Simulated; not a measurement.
# Where in k electrons pass: Σ3(111) grain boundary in bcc Ta with O (interstitial)

Electrons pass Σ3(111) grain boundary in bcc Ta with O (interstitial) along the stacking direction (PBE). Each point is one wave vector in the plane, which is kept on the way through; one spin is counted, at the Fermi level. The mesh has 16 × 16 points. Spin–orbit coupling is left out. The cell repeats in the plane, so there is one such atom to every 19 Å².

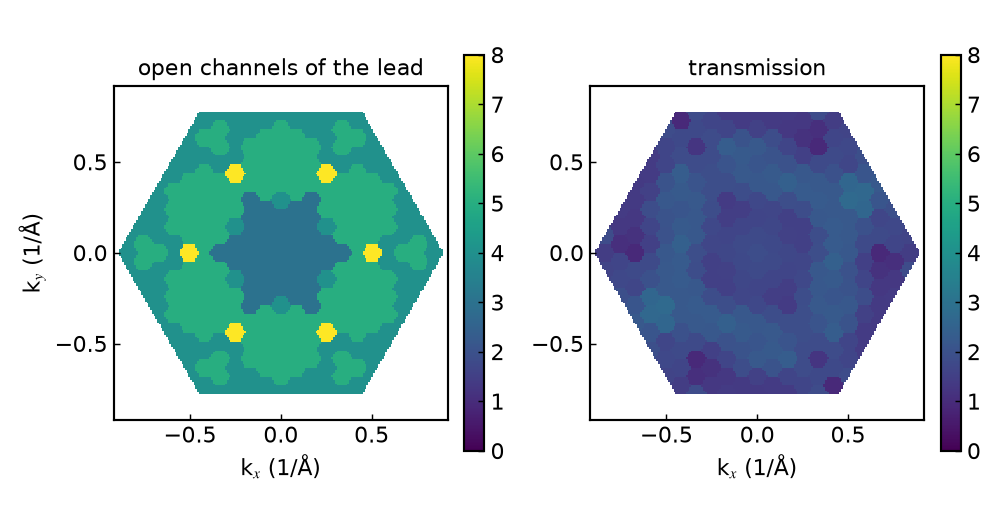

Averaged over the zone the lead offers 4.44 channels a cell and 1.8 pass, 41 %.

Unless a measurement is named, the values are calculated.

Cost of the run (SCF and transmission, PBE, Ta44O, 45 atoms, k-mesh 6×6×1, cutoff 420 eV): 21 min of wall time on 4 threads of Arm Neoverse V1, shared host.
